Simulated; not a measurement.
```yaml
atoms:
  - { symbol: C, position_ang: [0.3545, -0.6791, -1.1466] }
  - { symbol: Cl, position_ang: [-1.2280, -0.8602, -2.0751] }
  - { symbol: In, position_ang: [-0.0143, -0.2312, 0.9663] }
  - { symbol: O, position_ang: [0.2218, 0.1616, 2.8443] }
```

Geometry: PBE-D3(BJ)/def2-SVPD; core potentials replace the inner electrons of In.

Theory: isolated molecule in a Gaussian basis; Kohn-Sham density functional theory, functional PBE0.

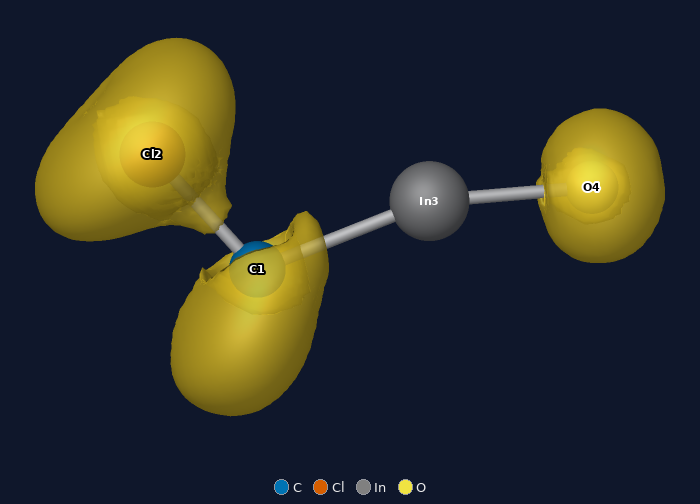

CClInO (SMILES [O-][In][C]Cl) (charge −1, doublet). Isosurface of the electron localisation function at 0.75 (yellow), seen across its widest extent. Core shells and regions of very low density are left out.

Where are the electrons localised?

The ELF exceeds this value in one region on Cl in which the atom's valence shell and bonds are merged, one lobe on C, pointing away from the bonds (non-bonding electrons) and one region wrapped around O (its valence shell). Profiles from the grid: C–Cl (1.84 Å): the ELF peaks at about 0.85 between the atoms, as expected for a covalent bond. In–O (1.93 Å): the ELF peaks at about 0.80 in the valence shell of O, 0.6 Å from its nucleus, and drops to about 0.20 between the two atoms.

The run behind this (4 atoms in its input) took 11 s of wall time on 2 threads of Intel Xeon Platinum 8259CL (Skylake/Cascade Lake). Command: `dft run input.yaml --threads 2 --pin off --max-ram 4350MiB --events-out events.jsonl --progress --plain --runs-dir runs`. The host was shared with other jobs. The program was a development build.
